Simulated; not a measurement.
# Where Rb sits on Ir(111)

Rb atoms on one face of an Ir(111) slab of four planes, one for every four atoms of the outermost plane. The atoms were relaxed with PBE. Deeper planes are drawn paler.

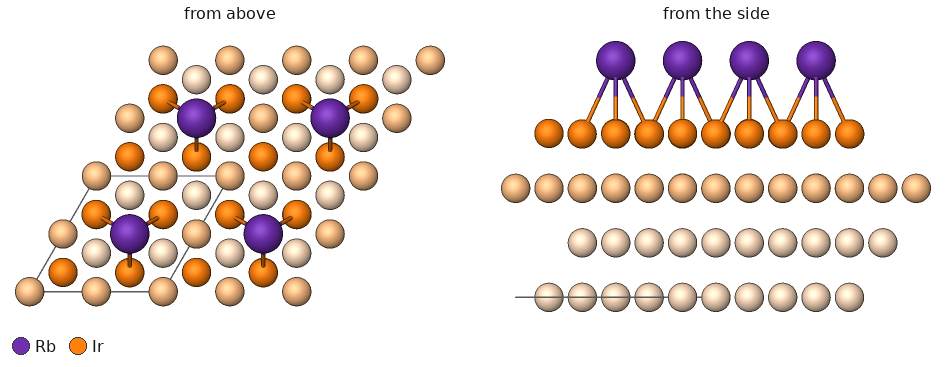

Each Rb sits in a hollow between three atoms, 2.97 Å above the outermost plane of Ir, with Rb–Ir distances of 3.37 Å. An atom of the second plane lies straight below, which makes it the hcp hollow. Whether another site would be lower in energy isn't told by this run.

Cost of the run (relaxation of atoms and DOS, PBE, RbIr16, 17 atoms, k-mesh 7×7×1, cutoff 420 eV): 4 min of wall time on 4 threads of Arm Neoverse V1, shared host.
